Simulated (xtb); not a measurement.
## WN2H2F2: frequency calculation (part 1 of 2)

WN2H2F2, SMILES [NH]=[W](=[NH])([F])[F], computed with GFN2-xTB (xtb 6.7.1 later snapshot).

The geometry was optimised with GFN2-xTB.

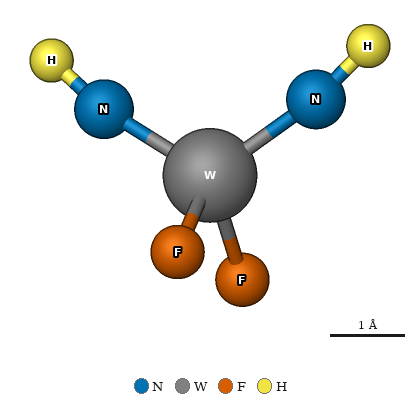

Figure 1. The input geometry (ball-and-stick view, seen at a tilt). Sticks mark near contacts.

Results in brief

| quantity | value |
| --- | --- |
| outcome | converged |
| electrons treated | 32 |
| total energy | −18.861598 hartree |
| dispersion energy | −0.004001 hartree |
| basis functions | 28 |
| HOMO | −10.21 eV |
| LUMO | −8.18 eV |
| zero-point energy | 0.028705 hartree |
| dipole moment | 0.70 D |
| wavenumbers, lowest and highest | 144 and 3333 cm⁻¹ |
| hardware | 1 thread of Arm Neoverse V2, 24 GiB of memory available, shared host |
| wall time | 1.2 s |
| peak memory | 0.072 GiB |

Input (input.xyz)
```
7
F2H2N2W
N     -1.278109     0.656288     0.702146
W     -0.008857     0.036390    -0.404389
N      1.345637    -0.806912     0.416529
F     -0.757440    -1.044684    -1.743113
F      0.631215     1.401982    -1.520964
H     -1.896073     0.937790     1.465467
H      2.024928    -1.248955     1.038625
```

File .CHRG
```
0
```

File .UHF
```
0
```

Command:
```bash
xtb input.xyz --ptb --hess --raman --parallel 1 > input.out 2> xtb.err
```

Output
```
* xtb version 6.7.1
   ID    Z sym.   atoms
    1    7 N      1, 3
    2   74 W      2
    3    9 F      4, 5
    4    1 H      6, 7

           -------------------------------------------------
          |                Calculation Setup                |
           -------------------------------------------------

          program call               : xtb input.xyz --ptb --hess --raman --parallel 1
          coordinate file            : input.xyz
          omp threads                :                     1

           -------------------------------------------------
          |                 G F N 2 - x T B                 |
           -------------------------------------------------

      * Hamiltonian:
        H0-scaling (s, p, d)           1.850000    2.230000    2.230000
        zeta-weighting                 0.500000
      * Dispersion:
        s8                             2.700000
        a1                             0.520000
        a2                             5.000000
        s9                             5.000000
      * Repulsion:
        kExp                           1.500000    1.000000
        rExp                           1.000000
      * Coulomb:
        alpha                          2.000000
        third order                    shell-resolved
        anisotropic                    true
        a3                             3.000000
        a5                             4.000000
        cn-shift                       1.200000
        cn-exp                         4.000000
        max-rad                        5.000000

          ...................................................
          :                      SETUP                      :
          :.................................................:
          :  # basis functions                  28          :
          :  # atomic orbitals                  27          :
          :  # shells                           13          :
          :  # electrons                        32          :
          :  max. iterations                   250          :
          :  Hamiltonian                  GFN2-xTB          :
          :  restarted?                      false          :
          :  GBSA solvation                  false          :
          :  PC potential                    false          :
          :  electronic temp.          300.0000000     K    :
          :  accuracy                    1.0000000          :
          :  -> integral cutoff          0.2500000E+02      :
          :  -> integral neglect         0.1000000E-07      :
          :  -> SCF convergence          0.1000000E-05 Eh   :
          :  -> wf. convergence          0.1000000E-03 e    :
          :  Broyden damping             0.4000000          :
          :  net charge                          0          :
          :  unpaired electrons                  0          :
          ...................................................

 iter      E             dE          RMSdq      gap      omega  full diag
   1     -3.5935093 -0.359351E+01  0.332E+01    0.36       0.0  T
   2    -10.0789213 -0.648541E+01  0.344E+01    8.04       1.0  T
   3    -14.3743466 -0.429543E+01  0.214E+01    8.93       1.0  T
   4    -16.5791722 -0.220483E+01  0.163E+01    6.23       1.0  T
   5    -17.1881703 -0.608998E+00  0.132E+01    6.21       1.0  T
   6    -18.0865781 -0.898408E+00  0.955E+00    4.42       1.0  T
   7    -18.2772070 -0.190629E+00  0.846E+00    3.92       1.0  T
   8    -18.4540160 -0.176809E+00  0.217E+01    0.48       1.0  T
   9    -18.4228823  0.311337E-01  0.226E+01    0.51       1.0  T
  10    -18.4818661 -0.589839E-01  0.159E+01    1.99       1.0  T
  11    -18.6862412 -0.204375E+00  0.783E+00    2.26       1.0  T
  12    -18.7527835 -0.665423E-01  0.628E+00    2.30       1.0  T
  13    -18.7466590  0.612448E-02  0.609E+00    2.41       1.0  T
  14    -18.7928664 -0.462073E-01  0.562E+00    2.90       1.0  T
  15    -18.9197652 -0.126899E+00  0.338E+00    2.42       1.0  T
  16    -18.9373764 -0.176112E-01  0.311E+00    2.31       1.0  T
  17    -18.9412049 -0.382846E-02  0.303E+00    2.25       1.0  T
  18    -18.9457142 -0.450934E-02  0.201E+00    2.11       1.0  T
  19    -18.9482501 -0.253588E-02  0.766E-01    1.99       1.0  T
  20    -18.9499704 -0.172025E-02  0.496E-01    2.06       1.0  T
  21    -18.9494908  0.479516E-03  0.361E-01    2.10       1.0  T
  22    -18.9499379 -0.447092E-03  0.226E-01    2.08       1.0  T
  23    -18.9502823 -0.344361E-03  0.104E-01    2.04       1.0  T
  24    -18.9502861 -0.379207E-05  0.463E-02    2.04       1.0  T
  25    -18.9502920 -0.587911E-05  0.275E-02    2.04       1.4  T
  26    -18.9502953 -0.331723E-05  0.110E-03    2.04      34.3  T
  27    -18.9502953 -0.223196E-08  0.536E-04    2.04      70.5  T
  28    -18.9502953 -0.140486E-08  0.393E-04    2.04      96.1  T

   *** convergence criteria satisfied after 28 iterations ***

         #    Occupation            Energy/Eh            Energy/eV
      -------------------------------------------------------------
         1        2.0000           -0.8993138             -24.4716
       ...           ...                  ...                  ...
        10        2.0000           -0.5253822             -14.2964
        11        2.0000           -0.4853615             -13.2074
        12        2.0000           -0.4572565             -12.4426
        13        2.0000           -0.4187724             -11.3954
        14        2.0000           -0.3999988             -10.8845
        15        2.0000           -0.3888289             -10.5806
        16        2.0000           -0.3753270             -10.2132 (HOMO)
        17                         -0.3004902              -8.1768 (LUMO)
        18                         -0.2438987              -6.6368
        19                         -0.2181164              -5.9352
        20                         -0.1815356              -4.9398
        21                         -0.1654378              -4.5018
       ...                                ...                  ...
        27                          0.5348160              14.5531
      -------------------------------------------------------------
                  HL-Gap            0.0748368 Eh            2.0364 eV
             Fermi-level           -0.3379086 Eh           -9.1950 eV

 SCC (total)                   0 d,  0 h,  0 min,  0.005 sec
 SCC setup                      ...        0 min,  0.000 sec (  0.984%)
 Dispersion                     ...        0 min,  0.000 sec (  0.412%)
 classical contributions        ...        0 min,  0.000 sec (  0.090%)
 integral evaluation            ...        0 min,  0.001 sec (  9.776%)
 iterations                     ...        0 min,  0.004 sec ( 73.162%)
 molecular gradient             ...        0 min,  0.001 sec ( 14.563%)
 printout                       ...        0 min,  0.000 sec (  0.832%)

         :::::::::::::::::::::::::::::::::::::::::::::::::::::
         ::                     SUMMARY                     ::
         :::::::::::::::::::::::::::::::::::::::::::::::::::::
         :: total energy             -18.861598140459 Eh    ::
         :: gradient norm              0.000022676175 Eh/a0 ::
         :: HOMO-LUMO gap              2.036412437702 eV    ::
         ::.................................................::
         :: SCC energy               -18.950292021343 Eh    ::
         :: -> isotropic ES           -0.061052180268 Eh    ::
         :: -> anisotropic ES          0.003334208720 Eh    ::
         :: -> anisotropic XC          0.008397592372 Eh    ::
         :: -> dispersion             -0.004001323415 Eh    ::
         :: repulsion energy           0.088693880884 Eh    ::
         :: add. restraining           0.000000000000 Eh    ::
         :: total charge              -0.000000000000 e     ::
         :::::::::::::::::::::::::::::::::::::::::::::::::::::

           -------------------------------------------------
          |                Numerical Hessian                |
           -------------------------------------------------
step length          :   0.00500
SCC accuracy         :   0.30000
Hessian scale factor :   1.00000
frozen atoms in %    :   0.00000    0
RMS gradient         :   0.00002
estimated CPU  time      0.00 min
Hessian matrix computed using GFN2-xTB.

           -------------------------------------------------
          |                      P T B                      |
           -------------------------------------------------

                              @@@ @

Calculating vibrational intensities using PTB ...
estimated CPU  time      0.02 min
... done.

writing file <hessian>, containing the non-mass-weighted Hessian matrix in atomic units (Eₕ/Bohr²).

 projected vibrational frequencies (cm⁻¹)
eigval :       -0.00    -0.00    -0.00     0.00     0.00     0.00
eigval :      143.59   154.83   191.09   208.68   229.64   384.37
eigval :      400.99   514.77   609.08   684.30   700.33   837.93
eigval :      876.88  3330.58  3333.16
           -------------------------------------------------
          |                Property Printout                |
           -------------------------------------------------

    * Orbital Energies and Occupations

         #    Occupation            Energy/Eh            Energy/eV
      -------------------------------------------------------------
         1        2.0000           -0.8993133             -24.4716
       ...           ...                  ...                  ...
         4        2.0000           -0.6176349             -16.8067
         5        2.0000           -0.5405549             -14.7092
         6        2.0000           -0.5343099             -14.5393
         7        2.0000           -0.5329903             -14.5034
         8        2.0000           -0.5326231             -14.4934
         9        2.0000           -0.5256680             -14.3042
        10        2.0000           -0.5253822             -14.2964
        11        2.0000           -0.4853612             -13.2073
        12        2.0000           -0.4572560             -12.4426
        13        2.0000           -0.4187715             -11.3954
        14        2.0000           -0.3999982             -10.8845
        15        2.0000           -0.3888281             -10.5806
        16        2.0000           -0.3753265             -10.2132 (HOMO)
        17                         -0.3004888              -8.1767 (LUMO)
        18                         -0.2438972              -6.6368
        19                         -0.2181153              -5.9352
        20                         -0.1815344              -4.9398
        21                         -0.1654359              -4.5017
        22                          0.0383028               1.0423
        23                          0.1103991               3.0041
        24                          0.2549397               6.9373
        25                          0.2867085               7.8017
        26                          0.5108424              13.9007
        27                          0.5348189              14.5532
      -------------------------------------------------------------
                  HL-Gap            0.0748378 Eh            2.0364 eV
             Fermi-level           -0.3379077 Eh           -9.1949 eV
```
